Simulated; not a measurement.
# Bands of ScBr₃ monolayer along high-symmetry lines in an electric field

ScBr₃ monolayer, a = 6.665 Å in the plane. A PBE calculation by the program (a plane-wave cutoff of 420 eV and 6 × 6 × 1 k-points). The field stands at right angles to the layer. Each panel has its zero at its own valence-band top.

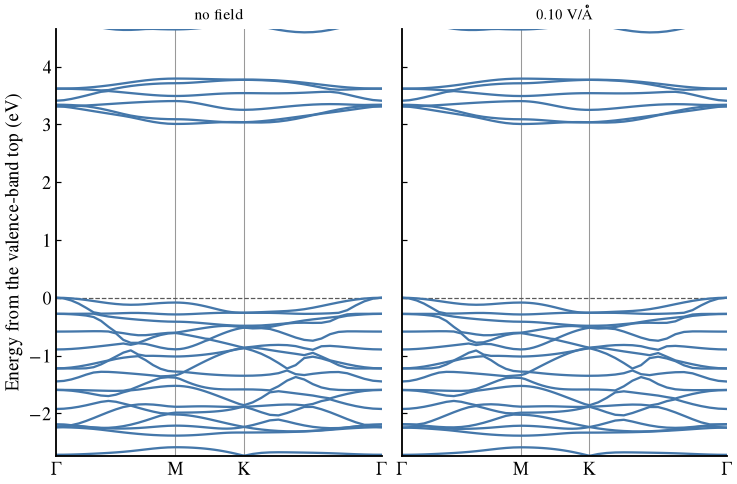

| field | gap on the path (eV) | smallest vertical gap (eV) | valence top | conduction bottom |
| --- | --- | --- | --- | --- |
| no field | 3.01 | 3.09 | Γ | M |
| 0.10 V/Å | 3.01 | 3.09 | Γ | M |

The gap on this path changes by less than 0.01 eV. Gaps from PBE tend to fall short of measured ones, often by a third or more. Spin–orbit coupling isn't included.

Measured cost of the runs behind these results (PBE-D3(BJ), ScBr3, 8 atoms, k-mesh 6×6×1, cutoff 420 eV), all on 4 threads of Intel Xeon Platinum 8488C (Sapphire Rapids), shared host:

| run | wall time |
| --- | --- |
| SCF, bands and DOS | 12 s |
| SCF and bands | 12 s |
